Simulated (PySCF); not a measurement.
# C₂H₇AlO: core binding energies at several levels of theory, part 2 of 3

PySCF 2.14.0. Atoms count from 0. The steps go on from the part before.

### Step 6. Core holes by ΔSCF: PBE, X2C

Job settings and geometry (Å):

```
{"job": {"kind": "xps", "xc": "PBE"}, "charge": 0, "multiplicity": 1}
C     -1.584919     0.205505     0.042633
C     -0.509530    -0.520932    -0.741690
O      0.760106    -0.158751    -0.337385
Al     2.234118     0.350874     0.274191
H     -1.503198     1.294120    -0.099273
H     -2.588150    -0.111525    -0.281725
H     -1.489133    -0.008142     1.118686
H     -0.643952    -1.614179    -0.629035
H     -0.630456    -0.302893    -1.819821
H      3.223258    -0.741494     0.858092
H      2.589136     1.895280     0.230533
```

Method: delta-SCF UKS PBE, pcX-2 on the ionised atom, pcseg-1 elsewhere, spin-free X2C.

The program printed:

```text
ground state, core basis on atom 0 (C), 126 functions
  cycle   1  E = -398.07740374  |g| = 8.20e-01
  cycle   2  E = -396.81107079  |g| = 2.39e+00
  cycle   3  E = -398.20281202  |g| = 2.68e-01
  cycle   4  E = -398.21693180  |g| = 1.51e-01
  cycle   5  E = -398.22198699  |g| = 2.54e-02
  cycle   6  E = -398.22218805  |g| = 7.33e-03
  cycle   7  E = -398.22219802  |g| = 2.48e-03
  cycle   8  E = -398.22219863  |g| = 2.98e-04
  E(ground) = -398.22165368 Eh
hole in C 1s of atom 0
  cycle   1  E = -387.02209839  |g| = 1.52e+00
  cycle   2  E = -385.34832205  |g| = 2.21e+00
  cycle   3  E = -387.46947714  |g| = 4.51e-01
  cycle   4  E = -387.51697387  |g| = 3.76e-01
  cycle   5  E = -387.56602285  |g| = 1.08e-01
  cycle   6  E = -387.57065201  |g| = 2.04e-02
  cycle   7  E = -387.57083444  |g| = 7.43e-03
  cycle   8  E = -387.57086282  |g| = 1.76e-03
  cycle   9  E = -387.57086434  |g| = 5.11e-04
  cycle  10  E = -387.57086510  |g| = 1.35e-04
  E(ion) = -387.57046966 Eh   <S^2> = 0.7604   hole on atom = 1.000   binding energy = 289.833 eV
ground state, core basis on atom 1 (C), 126 functions
  cycle   1  E = -398.22337125  |g| = 7.31e-02
  cycle   2  E = -398.22329021  |g| = 2.63e-02
  cycle   3  E = -398.22323932  |g| = 3.06e-02
  cycle   4  E = -398.22343779  |g| = 2.56e-03
  cycle   5  E = -398.22344078  |g| = 8.24e-04
  cycle   6  E = -398.22344070  |g| = 1.29e-04
  E(ground) = -398.22306126 Eh
hole in C 1s of atom 1
  cycle   1  E = -386.96627771  |g| = 1.52e+00
  cycle   2  E = -383.71946405  |g| = 2.71e+00
  cycle   3  E = -386.88298252  |g| = 1.16e+00
  cycle   4  E = -387.39925106  |g| = 5.62e-01
  cycle   5  E = -387.50797946  |g| = 1.37e-01
  cycle   6  E = -387.51509565  |g| = 2.35e-02
  cycle   7  E = -387.51536910  |g| = 8.38e-03
  cycle   8  E = -387.51540221  |g| = 2.34e-03
  cycle   9  E = -387.51540611  |g| = 3.64e-04
  E(ion) = -387.51504735 Eh   <S^2> = 0.7612   hole on atom = 1.000   binding energy = 291.380 eV
ground state, core basis on atom 2 (O), 126 functions
  cycle   1  E = -398.25264048  |g| = 1.17e-01
  cycle   2  E = -398.25141161  |g| = 9.37e-02
  cycle   3  E = -398.25143858  |g| = 9.34e-02
  cycle   4  E = -398.25293848  |g| = 9.56e-03
  cycle   5  E = -398.25296121  |g| = 1.35e-03
  cycle   6  E = -398.25296122  |g| = 1.54e-04
  E(ground) = -398.25287385 Eh
hole in O 1s of atom 2
  cycle   1  E = -377.70531192  |g| = 2.26e+00
  cycle   2  E = -376.89841119  |g| = 2.48e+00
  cycle   3  E = -378.47422962  |g| = 4.28e-01
  cycle   4  E = -378.52177775  |g| = 1.82e-01
  cycle   5  E = -378.53675985  |g| = 5.66e-02
  cycle   6  E = -378.53813302  |g| = 6.32e-03
  cycle   7  E = -378.53815333  |g| = 1.36e-03
  cycle   8  E = -378.53815499  |g| = 4.55e-04
  E(ion) = -378.53827718 Eh   <S^2> = 0.7564   hole on atom = 1.000   binding energy = 536.462 eV
ground state, core basis on atom 3 (Al), 137 functions
  cycle   1  E = -398.26876293  |g| = 2.34e-01
  cycle   2  E = -398.26644249  |g| = 1.30e-01
  cycle   3  E = -398.26292999  |g| = 1.83e-01
  cycle   4  E = -398.26947000  |g| = 1.64e-02
  cycle   5  E = -398.26950961  |g| = 1.15e-03
  cycle   6  E = -398.26951030  |g| = 7.56e-04
  cycle   7  E = -398.26951045  |g| = 1.10e-04
  E(ground) = -398.26947441 Eh
hole in Al 1s of atom 3
  cycle   1  E = -339.76614780  |g| = 4.04e+00
  cycle   2  E = -338.83098378  |g| = 2.42e+00
  cycle   3  E = -340.04196078  |g| = 1.07e+00
  cycle   4  E = -340.71883469  |g| = 3.60e-01
  cycle   5  E = -340.76885415  |g| = 1.56e-01
  cycle   6  E = -340.77694779  |g| = 1.07e-01
  cycle   7  E = -340.78186113  |g| = 2.03e-02
  cycle   8  E = -340.78204341  |g| = 3.65e-03
  cycle   9  E = -340.78205220  |g| = 1.08e-03
  cycle  10  E = -340.78205280  |g| = 4.07e-04
  E(ion) = -340.78196818 Eh   <S^2> = 0.7518   hole on atom = 1.000   binding energy = 1564.315 eV
hole in Al 2p of atom 3
  cycle   1  E = -395.04301496  |g| = 1.07e+00
  cycle   2  E = -394.18705435  |g| = 1.34e+00
  cycle   3  E = -395.13600916  |g| = 5.19e-01
  cycle   4  E = -395.29262113  |g| = 2.01e-01
  cycle   5  E = -395.30497772  |g| = 1.26e-01
  cycle   6  E = -395.30918723  |g| = 7.00e-02
  cycle   7  E = -395.31146519  |g| = 6.88e-03
  cycle   8  E = -395.31149498  |g| = 1.36e-03
  cycle   9  E = -395.31149553  |g| = 3.66e-04
  E(ion) = -395.31140124 Eh   <S^2> = 0.7553   hole on atom = 1.003   binding energy = 80.493 eV
  2p3/2 = 80.175 eV   2p1/2 = 80.649 eV
```

Run time: 19 s. Hardware: 1 thread of Arm Neoverse N1, shared host; peak memory 0.49 GiB.

The holes in one table. −ε is the ground-state orbital energy:

```
       hole  stands for                 environment  ΔSCF (eV; 2p as the shell's mean)  −ε (eV)   ⟨S²⟩
  C1s on C0          C0               methyl carbon                             289.83    268.9  0.760
  C1s on C1          C1         sp3 CH2 bonded to O                             291.38    270.5  0.761
  O1s on O2          O2      oxygen bonded to C, Al                             536.46    510.1  0.756
Al1s on Al3         Al3  aluminium bonded to O, 2 H                            1564.31   1509.4  0.752
Al2p on Al3         Al3  aluminium bonded to O, 2 H                              80.33     68.7  0.755
```

With the spin-orbit splitting: Al3 2p3/2 80.18, 2p1/2 80.65 eV. The table gives each 2p level as the mean over the whole 2p shell (two parts 2p3/2, one part 2p1/2), which differs a little from the single hole in the log.

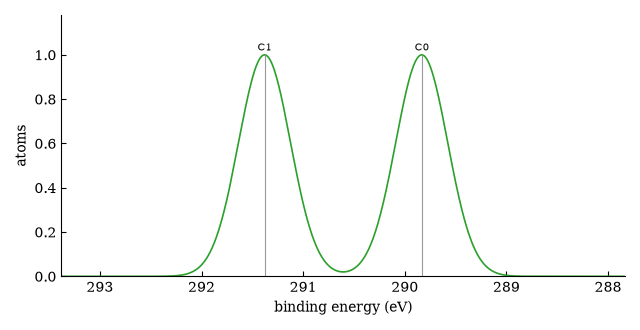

The C1s photoelectron lines, weighted by the number of atoms. Lines are broadened to a width of 0.60 eV (Gaussian).

### Step 7. X-ray photoelectron lines: HF, X2C

Same as in step 6 but for these lines:

```diff
@@ -1,2 +1,2 @@
-{"job": {"kind": "xps", "xc": "PBE"}, "charge": 0, "multiplicity": 1}
+{"job": {"kind": "xps", "xc": "HF"}, "charge": 0, "multiplicity": 1}
 C     -1.584919     0.205505     0.042633
```

Method: delta-SCF UKS HF, pcX-2 on the ionised atom, pcseg-1 elsewhere, spin-free X2C.

The program printed:

```text
ground state, core basis on atom 0 (C), 126 functions
  cycle   1  E = -396.97935968  |g| = 5.65e-01
  cycle   2  E = -397.03717172  |g| = 3.50e-01
  cycle   3  E = -397.06014276  |g| = 5.81e-02
  cycle   4  E = -397.06126512  |g| = 1.12e-02
  cycle   5  E = -397.06130537  |g| = 2.49e-03
  cycle   6  E = -397.06130782  |g| = 4.05e-04
  E(ground) = -397.06130782 Eh
hole in C 1s of atom 0
  cycle   1  E = -385.84081300  |g| = 1.49e+00
  cycle   2  E = -386.20646856  |g| = 7.35e-01
  cycle   3  E = -386.38113367  |g| = 1.00e-01
  cycle   4  E = -386.38522203  |g| = 2.49e-02
  cycle   5  E = -386.38572311  |g| = 1.62e-02
  cycle   6  E = -386.38614861  |g| = 8.44e-03
  cycle   7  E = -386.38633462  |g| = 2.19e-03
  cycle   8  E = -386.38634486  |g| = 6.88e-04
  cycle   9  E = -386.38634547  |g| = 2.23e-04
  E(ion) = -386.38634547 Eh   <S^2> = 0.7855   hole on atom = 1.000   binding energy = 290.481 eV
ground state, core basis on atom 1 (C), 126 functions
  cycle   1  E = -397.06340134  |g| = 2.71e-02
  cycle   2  E = -397.06348617  |g| = 4.42e-03
  cycle   3  E = -397.06349124  |g| = 1.68e-03
  cycle   4  E = -397.06349201  |g| = 3.20e-04
  E(ground) = -397.06349201 Eh
hole in C 1s of atom 1
  cycle   1  E = -385.78068110  |g| = 1.49e+00
  cycle   2  E = -386.12473859  |g| = 7.79e-01
  cycle   3  E = -386.31921072  |g| = 1.21e-01
  cycle   4  E = -386.32503535  |g| = 3.33e-02
  cycle   5  E = -386.32572505  |g| = 1.80e-02
  cycle   6  E = -386.32621431  |g| = 1.07e-02
  cycle   7  E = -386.32653088  |g| = 3.36e-03
  cycle   8  E = -386.32655887  |g| = 9.15e-04
  cycle   9  E = -386.32656008  |g| = 3.68e-04
  E(ion) = -386.32656008 Eh   <S^2> = 0.7910   hole on atom = 1.000   binding energy = 292.167 eV
ground state, core basis on atom 2 (O), 126 functions
  cycle   1  E = -397.09552367  |g| = 3.83e-02
  cycle   2  E = -397.09567645  |g| = 9.34e-03
  cycle   3  E = -397.09568970  |g| = 5.26e-03
  cycle   4  E = -397.09569424  |g| = 5.81e-04
  cycle   5  E = -397.09569436  |g| = 2.26e-04
  E(ground) = -397.09569436 Eh
hole in O 1s of atom 2
  cycle   1  E = -376.55648153  |g| = 2.21e+00
  cycle   2  E = -377.08907782  |g| = 1.17e+00
  cycle   3  E = -377.37579972  |g| = 9.88e-02
  cycle   4  E = -377.37860642  |g| = 2.00e-02
  cycle   5  E = -377.37893019  |g| = 1.01e-02
  cycle   6  E = -377.37903395  |g| = 3.45e-03
  cycle   7  E = -377.37904792  |g| = 8.52e-04
  cycle   8  E = -377.37904872  |g| = 2.20e-04
  E(ion) = -377.37904872 Eh   <S^2> = 0.7680   hole on atom = 1.000   binding energy = 536.517 eV
ground state, core basis on atom 3 (Al), 137 functions
  cycle   1  E = -397.10962314  |g| = 7.18e-02
  cycle   2  E = -397.10993746  |g| = 2.62e-02
  cycle   3  E = -397.11003673  |g| = 1.02e-02
  cycle   4  E = -397.11005642  |g| = 6.19e-04
  cycle   5  E = -397.11005659  |g| = 1.57e-04
  E(ground) = -397.11005659 Eh
hole in Al 1s of atom 3
  cycle   1  E = -338.51786180  |g| = 3.95e+00
  cycle   2  E = -339.42108966  |g| = 9.38e-01
  cycle   3  E = -339.48893751  |g| = 7.72e-02
  cycle   4  E = -339.49007259  |g| = 4.12e-02
  cycle   5  E = -339.49071606  |g| = 6.25e-03
  cycle   6  E = -339.49074562  |g| = 2.41e-03
  cycle   7  E = -339.49075312  |g| = 1.34e-03
  cycle   8  E = -339.49075806  |g| = 6.83e-04
  cycle   9  E = -339.49075990  |g| = 2.76e-04
  E(ion) = -339.49075990 Eh   <S^2> = 0.7541   hole on atom = 1.000   binding energy = 1567.901 eV
hole in Al 2p of atom 3
  cycle   1  E = -393.91018941  |g| = 1.05e+00
  cycle   2  E = -394.15058367  |g| = 3.07e-01
  cycle   3  E = -394.16169764  |g| = 3.49e-02
  cycle   4  E = -394.16214548  |g| = 2.13e-02
  cycle   5  E = -394.16234887  |g| = 5.07e-03
  cycle   6  E = -394.16239185  |g| = 3.13e-03
  cycle   7  E = -394.16241343  |g| = 2.06e-03
  cycle   8  E = -394.16243124  |g| = 8.11e-04
  cycle   9  E = -394.16243381  |g| = 2.49e-04
  E(ion) = -394.16243381 Eh   <S^2> = 0.7573   hole on atom = 1.003   binding energy = 80.209 eV
  2p3/2 = 80.025 eV   2p1/2 = 80.428 eV
```

Run time: 16 s. Hardware: 1 thread of Arm Neoverse N1, shared host; peak memory 0.49 GiB.

The holes in one table. −ε is the ground-state orbital energy:

```
       hole  stands for                 environment  ΔSCF (eV; 2p as the shell's mean)  −ε (eV)   ⟨S²⟩
  C1s on C0          C0               methyl carbon                             290.48    305.3  0.786
  C1s on C1          C1         sp3 CH2 bonded to O                             292.17    307.0  0.791
  O1s on O2          O2      oxygen bonded to C, Al                             536.52    558.9  0.768
Al1s on Al3         Al3  aluminium bonded to O, 2 H                            1567.90   1594.4  0.754
Al2p on Al3         Al3  aluminium bonded to O, 2 H                              80.16     87.0  0.757
```

With the spin-orbit splitting: Al3 2p3/2 80.02, 2p1/2 80.43 eV. The table gives each 2p level as the mean over the whole 2p shell (two parts 2p3/2, one part 2p1/2), which differs a little from the single hole in the log.

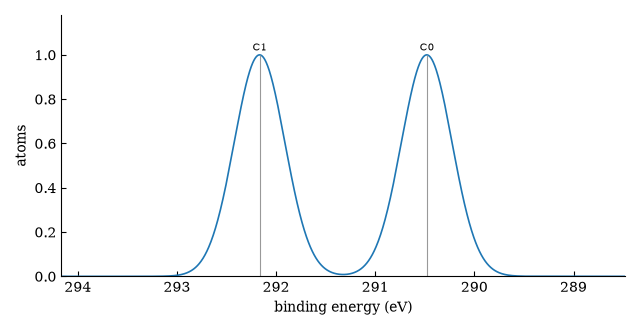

The C1s photoelectron lines, weighted by the number of atoms. Lines are broadened to a width of 0.60 eV (Gaussian).

### Step 8. Core holes by ΔSCF: SCAN, X2C

Same as in step 7 but for these lines:

```diff
@@ -1,2 +1,2 @@
-{"job": {"kind": "xps", "xc": "HF"}, "charge": 0, "multiplicity": 1}
+{"job": {"kind": "xps", "basis": "pcX-1"}, "charge": 0, "multiplicity": 1}
 C     -1.584919     0.205505     0.042633
```

Level: delta-SCF UKS SCAN, pcX-1 on the ionised atom, pcseg-1 elsewhere, spin-free X2C.

The program printed:

```text
ground state, core basis on atom 0 (C), 105 functions
  cycle   1  E = -398.33617217  |g| = 7.43e-01
  cycle   2  E = -397.70768905  |g| = 1.81e+00
  cycle   3  E = -398.44292143  |g| = 1.90e-01
  cycle   4  E = -398.45018194  |g| = 9.12e-02
  cycle   5  E = -398.45211911  |g| = 1.44e-02
  cycle   6  E = -398.45217556  |g| = 4.04e-03
  cycle   7  E = -398.45217972  |g| = 1.54e-03
  cycle   8  E = -398.45217967  |g| = 1.15e-04
  E(ground) = -398.48981541 Eh
hole in C 1s of atom 0
  cycle   1  E = -387.21963190  |g| = 1.50e+00
  cycle   2  E = -386.68884912  |g| = 1.71e+00
  cycle   3  E = -387.72570084  |g| = 3.44e-01
  cycle   4  E = -387.75008272  |g| = 2.34e-01
  cycle   5  E = -387.77026295  |g| = 4.24e-02
  cycle   6  E = -387.77094831  |g| = 6.67e-03
  cycle   7  E = -387.77097018  |g| = 3.75e-03
  cycle   8  E = -387.77097896  |g| = 1.09e-03
  cycle   9  E = -387.77097948  |g| = 3.77e-04
  E(ion) = -387.80806809 Eh   <S^2> = 0.7671   hole on atom = 1.000   binding energy = 290.665 eV
ground state, core basis on atom 1 (C), 105 functions
  cycle   1  E = -398.45188132  |g| = 4.46e-02
  cycle   2  E = -398.45159328  |g| = 5.46e-02
  cycle   3  E = -398.45231877  |g| = 4.21e-03
  cycle   4  E = -398.45231585  |g| = 5.36e-03
  cycle   5  E = -398.45232141  |g| = 4.45e-04
  E(ground) = -398.48917065 Eh
hole in C 1s of atom 1
  cycle   1  E = -387.16054416  |g| = 1.50e+00
  cycle   2  E = -384.32537308  |g| = 2.46e+00
  cycle   3  E = -387.18322973  |g| = 1.06e+00
  cycle   4  E = -387.62427258  |g| = 4.79e-01
  cycle   5  E = -387.70570434  |g| = 1.16e-01
  cycle   6  E = -387.71055432  |g| = 1.69e-02
  cycle   7  E = -387.71071224  |g| = 6.59e-03
  cycle   8  E = -387.71074041  |g| = 3.05e-03
  cycle   9  E = -387.71074673  |g| = 1.17e-03
  cycle  10  E = -387.71074864  |g| = 2.85e-04
  E(ion) = -387.74768785 Eh   <S^2> = 0.7703   hole on atom = 1.000   binding energy = 292.291 eV
ground state, core basis on atom 2 (O), 105 functions
  cycle   1  E = -398.45499600  |g| = 4.41e-02
  cycle   2  E = -398.45433255  |g| = 6.85e-02
  cycle   3  E = -398.45533822  |g| = 1.36e-02
  cycle   4  E = -398.45536181  |g| = 6.03e-03
  cycle   5  E = -398.45536869  |g| = 4.04e-04
  E(ground) = -398.48966347 Eh
hole in O 1s of atom 2
  cycle   1  E = -377.88218353  |g| = 2.23e+00
  cycle   2  E = -377.44500854  |g| = 2.17e+00
  cycle   3  E = -378.65354460  |g| = 3.88e-01
  cycle   4  E = -378.69495615  |g| = 1.02e-01
  cycle   5  E = -378.69955622  |g| = 3.64e-02
  cycle   6  E = -378.70019613  |g| = 6.07e-03
  cycle   7  E = -378.70021390  |g| = 1.38e-03
  cycle   8  E = -378.70021510  |g| = 4.63e-04
  E(ion) = -378.73695000 Eh   <S^2> = 0.7614   hole on atom = 1.000   binding energy = 537.499 eV
ground state, core basis on atom 3 (Al), 117 functions
  cycle   1  E = -398.52949581  |g| = 1.59e-01
  cycle   2  E = -398.52900908  |g| = 7.72e-02
  cycle   3  E = -398.52856038  |g| = 8.29e-02
  cycle   4  E = -398.52986108  |g| = 1.32e-02
  cycle   5  E = -398.52988845  |g| = 3.84e-04
  cycle   6  E = -398.52988652  |g| = 1.37e-04
  E(ground) = -398.53088690 Eh
hole in Al 1s of atom 3
  cycle   1  E = -339.94065843  |g| = 3.97e+00
  cycle   2  E = -339.54671270  |g| = 2.11e+00
  cycle   3  E = -340.44499655  |g| = 8.76e-01
  cycle   4  E = -340.87400481  |g| = 3.43e-01
  cycle   5  E = -340.91087364  |g| = 1.91e-01
  cycle   6  E = -340.92297615  |g| = 9.13e-02
  cycle   7  E = -340.92653448  |g| = 1.05e-02
  cycle   8  E = -340.92659527  |g| = 2.50e-03
  cycle   9  E = -340.92659953  |g| = 6.99e-04
  cycle  10  E = -340.92660004  |g| = 3.22e-04
  E(ion) = -340.93083272 Eh   <S^2> = 0.7523   hole on atom = 1.000   binding energy = 1567.377 eV
hole in Al 2p of atom 3
  cycle   1  E = -395.27515117  |g| = 1.06e+00
  cycle   2  E = -394.92124372  |g| = 1.09e+00
  cycle   3  E = -395.40199847  |g| = 4.83e-01
  cycle   4  E = -395.52686940  |g| = 1.64e-01
  cycle   5  E = -395.53586875  |g| = 7.93e-02
  cycle   6  E = -395.53803062  |g| = 3.66e-02
  cycle   7  E = -395.53869101  |g| = 4.10e-03
  cycle   8  E = -395.53870074  |g| = 1.22e-03
  cycle   9  E = -395.53870286  |g| = 3.30e-04
  E(ion) = -395.54649558 Eh   <S^2> = 0.7554   hole on atom = 1.003   binding energy = 81.209 eV
  2p3/2 = 80.762 eV   2p1/2 = 81.318 eV
```

It took 24 s on 1 thread of Arm Neoverse N1, shared host; peak memory 0.49 GiB.

Binding energies by hole, beside the orbital energy of the ground state; the difference holds orbital relaxation and, for a density functional, its self-interaction error:

```
       hole  stands for                 environment  ΔSCF (eV; 2p as the shell's mean)  −ε (eV)   ⟨S²⟩
  C1s on C0          C0               methyl carbon                             290.67    273.3  0.767
  C1s on C1          C1         sp3 CH2 bonded to O                             292.29    274.9  0.770
  O1s on O2          O2      oxygen bonded to C, Al                             537.50    515.8  0.761
Al1s on Al3         Al3  aluminium bonded to O, 2 H                            1567.38   1518.2  0.752
Al2p on Al3         Al3  aluminium bonded to O, 2 H                              80.95     70.8  0.755
```

With the spin-orbit splitting: Al3 2p3/2 80.76, 2p1/2 81.32 eV. The table gives each 2p level as the mean over the whole 2p shell (two parts 2p3/2, one part 2p1/2), which differs a little from the single hole in the log.

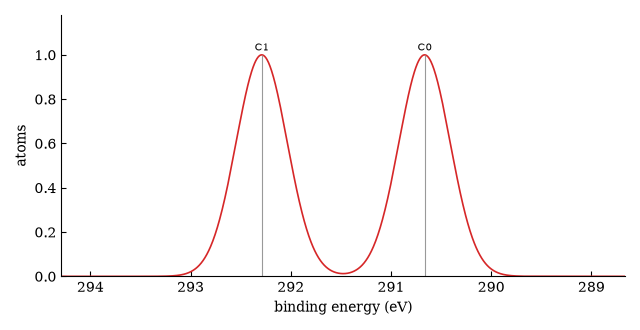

The C1s photoelectron lines, weighted by the number of atoms. Lines are broadened to a width of 0.60 eV (Gaussian).

[end of part 2 of 3]
